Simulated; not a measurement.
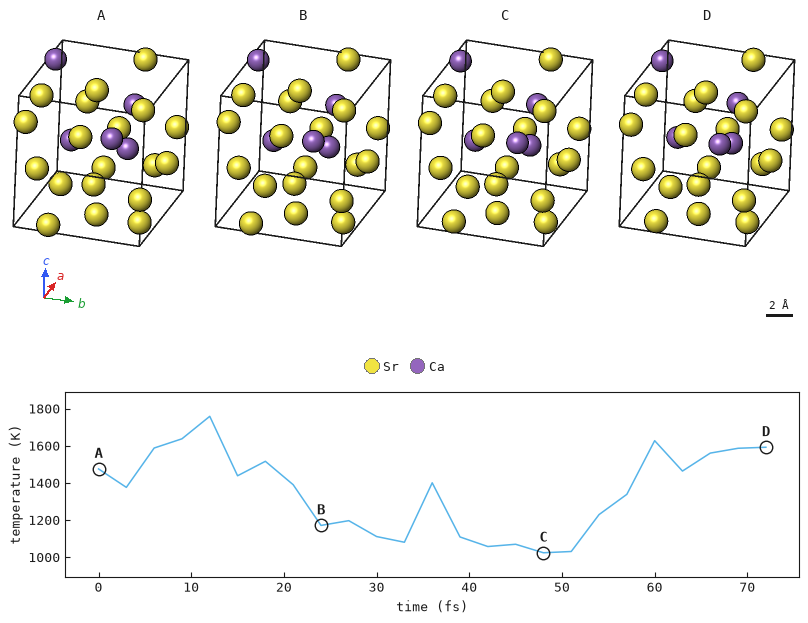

Molecular dynamics of an amorphous cell of composition Sr19Ca5 (24 atoms in the cell), 72 fs long. Frames (A at 0 fs, B at 24 fs, C at 48 fs, D at 72 fs) and the history of the run. Style: spheres-only. Shown: the simulation cell, from a free direction.

Theory: DFT PBE, scalar-relativistic, plane waves, PAW. Set-up: plane-wave cutoff 320 eV; k-point mesh 1 × 1 × 1; Fermi-Dirac smearing 0.133 eV; volume 0.96 times that of the reference cell; set temperature 1540 K; time step 3 fs.

Describe the run.

The mean temperature in the second half is 1315 K (standard deviation 229 K). The potential energy still changes at the end, so equilibrium isn't shown. The potential energy in the second half lies on average 58.7 meV per atom above the first frame. The mean pressure there is 1.8 GPa. In the second half of the run the atoms are, in the root-mean-square, this far from where they began (common drift taken out): Ca 0.31 Å, Sr 0.25 Å. The run lasts only 72 fs, too short to tell vibration from diffusion.

Limits of the set-up: the k-point mesh may be coarse for a cell with partly filled bands; the cutoff lies below the recommended one.

Cost: 2.7 min on 2 threads of Arm Neoverse V1 (shared host), peak memory 0.95 GiB.
